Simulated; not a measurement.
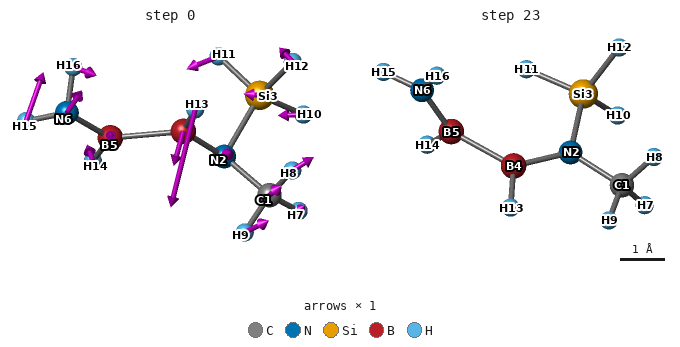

The structure of CH10B2N2Si before (left) and after (right) a relaxation, at one scale. The purple arrows give the displacements, at their true length.

The picture is a ball-and-stick view, seen at a tilt.

The run was meant to prepare an end point of a later path (inversion) calculation, from a guessed geometry; whether the relaxed structure still is that end point isn't judged here.

Theory: RKS PBE/def2-SVP. Set-up: no spin polarisation; force threshold 0.015 eV/Å; at most 40 steps.

### Summarise the run.

H13 moves most after the best rigid fit: 2.35 Å. By element the largest moves are H 2.35 Å, B 0.83 Å, N 0.80 Å, C 0.47 Å, Si 0.39 Å. Among the contacts that change: B5–N6 1.547 → 1.404 Å, B4–H13 1.148 → 1.232 Å, N2–B4 1.503 → 1.421 Å, Si3–H11 1.445 → 1.498 Å. Bond angles that change, for instance: B5–N6–H15 105.6° → 123.5°, Si3–N2–B4 104.7° → 121.3°, B5–N6–H16 108.2° → 123.7°. Among other motions, groups turn about B4–B5 by about 80°. After 23 geometry steps the energy has fallen by 59.0 kcal/mol. The largest force component goes from 3.1 to 0.015 eV/Å.

Time and hardware: the PBE/def2-SVP relaxation behind this (16 atoms in its input) took 86 s of wall time on 2 threads of Arm Neoverse V1, with a peak memory of 0.18 GiB. Command: `dft run input.yaml --threads 2 --pin off --max-ram 3072MiB --backend cpu --events-out ev --progress --plain --runs-dir out`. The host was shared, so the time is rough. The program was a development build.
